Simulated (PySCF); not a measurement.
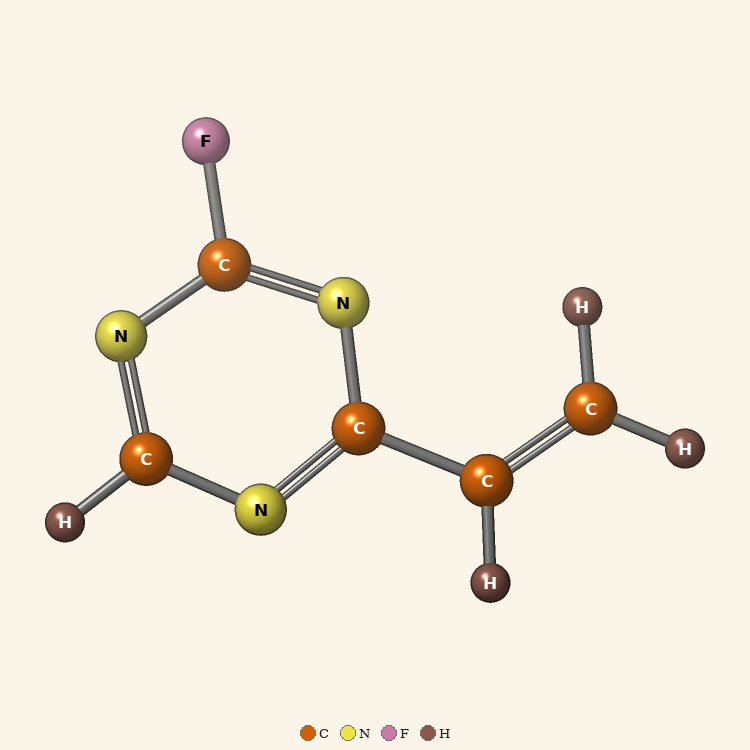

All atoms lie in one plane, which faces the viewer. The geometry was computed by an optimisation with GFN2-xTB. No frequency run is at hand to confirm it as a minimum.

### List the symmetry elements and name the point group.

It has 1 mirror plane, so the point group is Cs. The group has 2 operations. The geometry is achiral, and symmetry allows a dipole moment.

Timing: the TDDFT B3LYP/def2-SVPD run behind this (13 atoms in its input) needed 44 s of wall time on one thread of Arm Neoverse V2, with a peak memory of 0.81 GiB. The host was shared, so the time is rough.
